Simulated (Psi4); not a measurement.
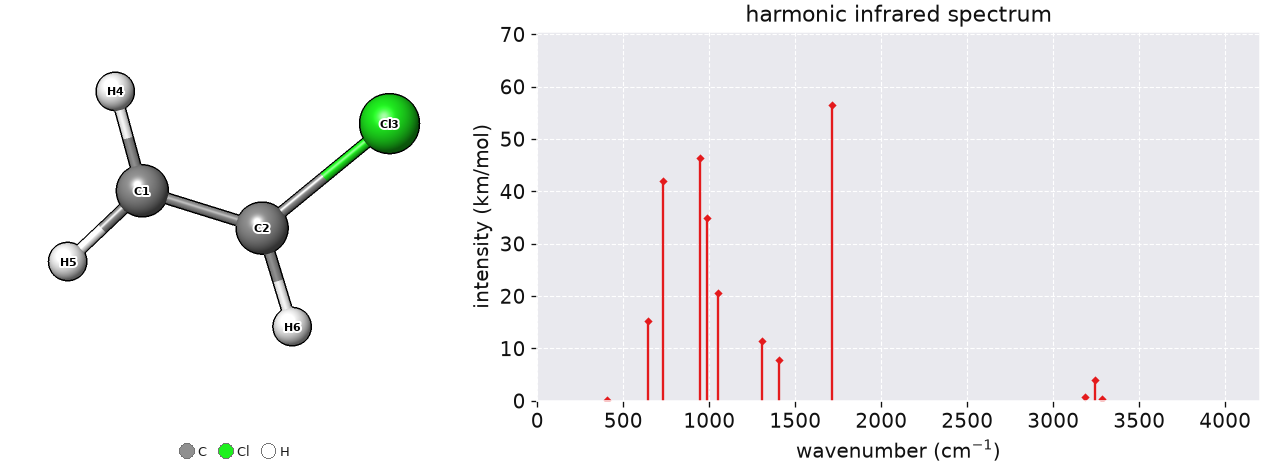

Infrared spectrum of C₂H₃Cl, SMILES C=CCl. Unscaled harmonic wavenumbers and double-harmonic intensities, CAM-B3LYP/pcseg-1 with Psi4, at a geometry relaxed at this level, isolated molecule.

Which is the highest mode?

3283.3 cm⁻¹ (0.3 km/mol), a very weak line.

Which lines are the most intense?

1713.4 cm⁻¹ (56.4 km/mol), 946.1 cm⁻¹ (46.3 km/mol) and 727.9 cm⁻¹ (42.0 km/mol).

Note: double-zeta basis.

Cost: the Psi4 run behind this (6 atoms in its input) took 2.5 min on one thread of AMD EPYC 7B13 (Zen 3). The command was `psi4 -i calc.in -o calc.out -n 1`. The host was shared with other jobs, which can slow a run.
